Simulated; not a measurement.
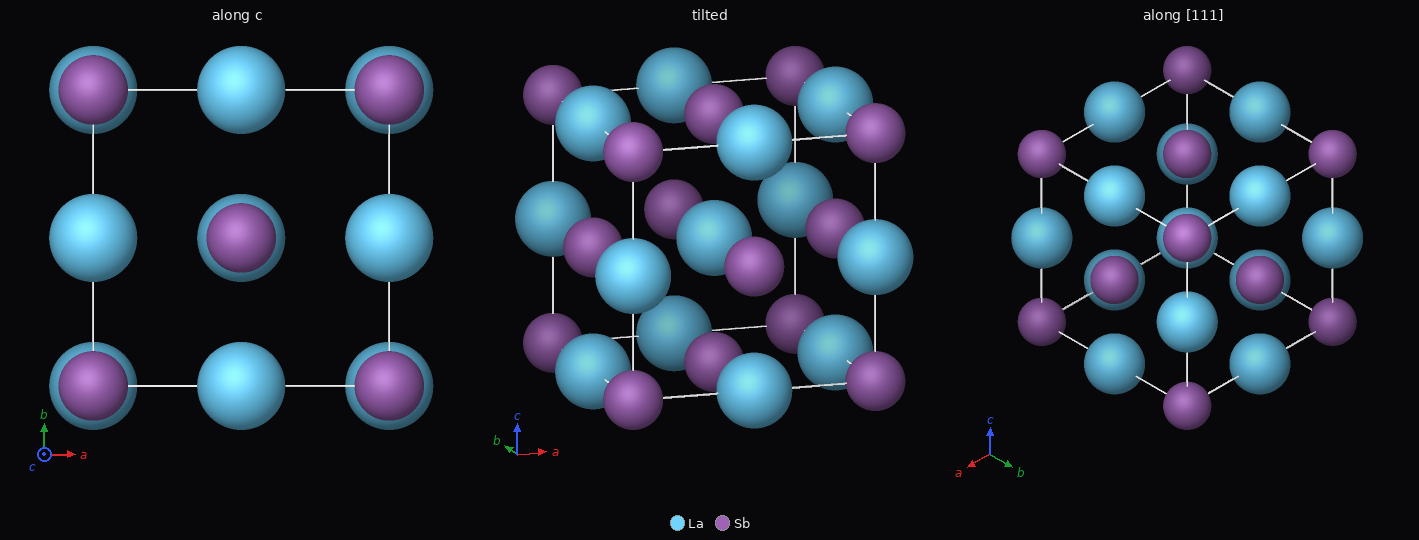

Crystal structure, spheres-only style, seen along the c axis, slightly off an axis and along [111]. The conventional unit cell is drawn as a box.

**What composition does the cell have?**

LaSb. The cell holds 4 La, 4 Sb, counting shared atoms by their share.

**Which of the Bravais lattices applies?**

Face-centred cubic.

**Give the space group.**

Fm-3m (No. 225), with La on 4b and Sb on 4a.

**Identify the structure type.**

Rock salt (NaCl type).

The structure was taken from a structure type known for this compound. The cell was then strained or its atoms displaced on purpose. A calculation with the program used it as input.

Cost: the PBE single point behind this took 1.2 s on 8 threads of Intel Xeon Platinum 8259CL (Skylake/Cascade Lake). Shared host; development build.
